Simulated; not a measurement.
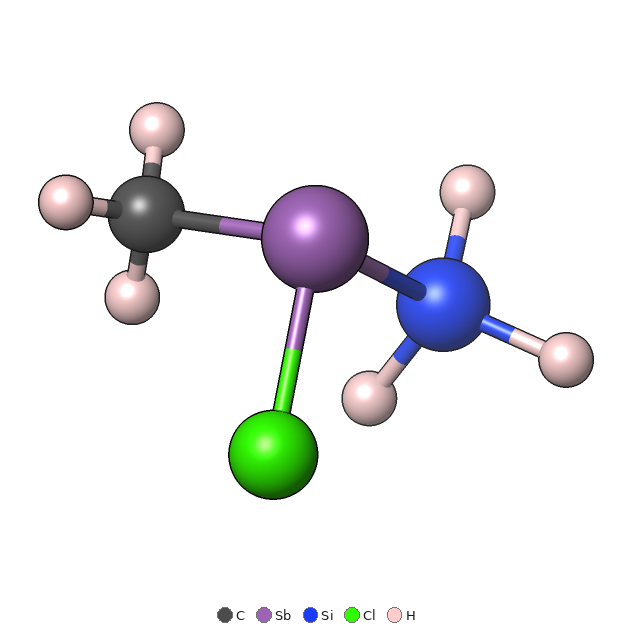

Computed geometry: PBE-D4/def2-SVP optimisation. No frequency run is at hand to confirm it as a minimum. Method: RKS PBE-D4/def2-SVP, core potentials on Sb.

Q: Estimate the dispersion correction.

A: −27.1 kJ/mol.

Q: Give the dipole moment at this level.

A: 2.54 D.

Run time: the run behind this (10 atoms in its input) took 8.5 s of wall time on 4 threads (processor not recorded). The program was a development build.
